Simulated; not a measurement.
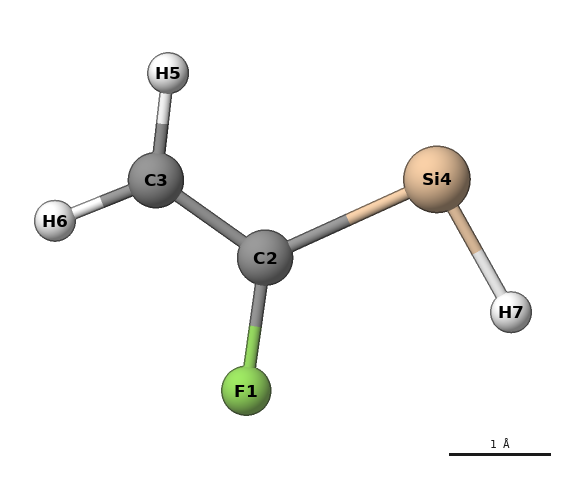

Orthographic view with a scale bar. Computed geometry: PBE0-D4/def2-TZVP optimisation. No frequency run is at hand to confirm it as a minimum.

Give an XYZ file in the frame of the picture: x to the right, y up, z towards the viewer, origin at the mean of the atomic positions.

```xyz
7
C2H3FSi
F   -0.16  -1.60  -0.21
C    0.02  -0.27  -0.04
C   -1.06   0.50   0.05
Si   1.74   0.51   0.08
H   -0.94   1.57   0.19
H   -2.07   0.10  -0.01
H    2.48  -0.81  -0.07
```

Timing: a run of the PBE0-D4/def2-TZVP calculation behind this (7 atoms in its input) took 20 s of wall time on 2 threads of Arm Neoverse V2. The host was shared, and the program was a development build.
